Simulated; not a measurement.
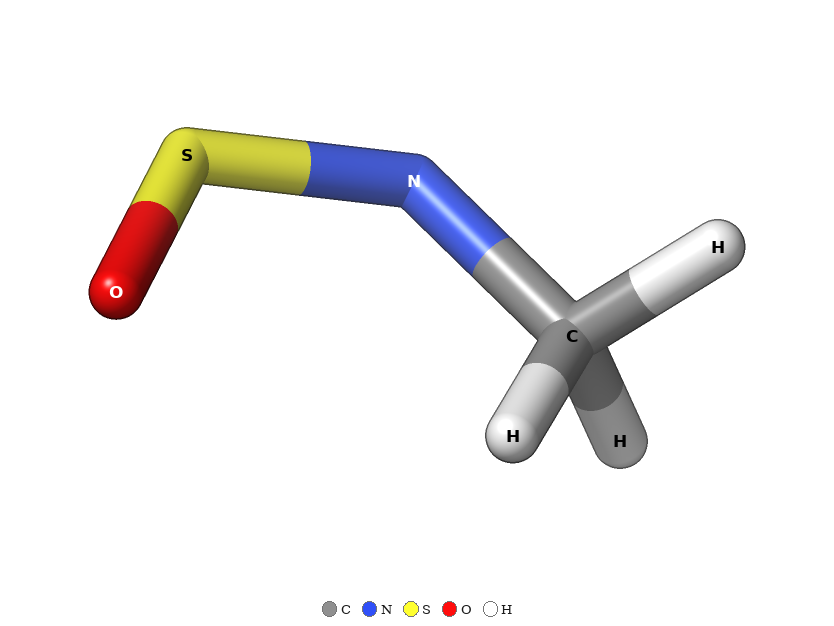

Starting geometry of the run.

Input file:

```yaml
crystal:
  periodic: [false, false, false]
  atoms:
    - {symbol: C, position_ang: [0.247841, 0.769119, 0.005780]}
    - {symbol: N, position_ang: [-0.966113, 0.009868, 0.181448]}
    - {symbol: S, position_ang: [-1.059134, -1.491272, 0.097136]}
    - {symbol: O, position_ang: [0.136867, -2.270020, -0.179372]}
    - {symbol: H, position_ang: [0.098373, 1.474876, -0.815119]}
    - {symbol: H, position_ang: [0.419712, 1.360012, 0.908876]}
    - {symbol: H, position_ang: [1.122454, 0.147416, -0.198739]}
basis:
  gaussian: {orbitals: "6-31G*"}
hamiltonian: {xc: {name: PBE}, dispersion: d3bj}
md: {timestep: 0.5 fs, n_steps: 50, ensemble: nvt_nose_hoover, temperature: 700, initial_velocities: maxwell_boltzmann, seed: 543}
```

Command:

```sh
dft run in.yaml --threads 2 --pin off --events-out ev --progress --plain --max-ram 32768MiB --backend cpu
```

What the program printed (its end):

```
mean field -15446.33287855 eV, -567.6422633862 hartree, gradient 6.6e-6 eV, S^2 0.000000; 0 other end points of the search recorded, 0 dependent functions left out
the calculation of the forces begins
reference -15446.33289906 eV, -567.6422641400 hartree; 20, 20 occupied and 50, 50 virtual orbitals, 824 factors
824 factors; their error is unknown
mean field -15446.33287855 eV, -567.6422633862 hartree, gradient 6.6e-6 eV, S^2 0.000000; 1 other end points of the search recorded, 0 dependent functions left out
the calculation of the forces begins
reference -15446.33289906 eV, -567.6422641400 hartree; 20, 20 occupied and 50, 50 virtual orbitals, 824 factors
md step    50: t =    25.00 fs  T =   497.6 K  F+E_penalty+E_count = -15446.46245870 eV  E_kin = 0.321628 eV  conserved = -15446.14452794 eV  (51 SCF iters)
Total energy: -15446.46247922 eV, -567.6470261229 hartree
Atom 0 at     0.234893     0.796603    -0.030297 Å, force     1.647935    -1.038366     1.414224 eV/Å
Atom 1 at    -0.990387     0.110198     0.225931 Å, force    -1.070258    -2.243324    -0.762638 eV/Å
Atom 2 at    -1.087758    -1.508644     0.053225 Å, force     1.778142     0.983152     0.621245 eV/Å
Atom 3 at     0.216994    -2.338839    -0.097888 Å, force    -1.664403     1.188242    -0.118522 eV/Å
Atom 4 at     0.078704     1.816155    -0.312333 Å, force    -0.464284     1.089317    -0.120162 eV/Å
Atom 5 at     0.859361     0.782467     0.940189 Å, force    -0.461024     0.125712    -1.098968 eV/Å
Atom 6 at     0.832707     0.306842    -0.817785 Å, force     0.233891    -0.104734     0.064821 eV/Å
Dipole moment:     0.028797     0.328910    -0.039248 e Å
```

Self-consistency was reached.

The calculation behind this (7 atoms in its input) took 48 s of wall time on 2 threads of AMD EPYC 7R13. The host was shared, and the program was a development build.
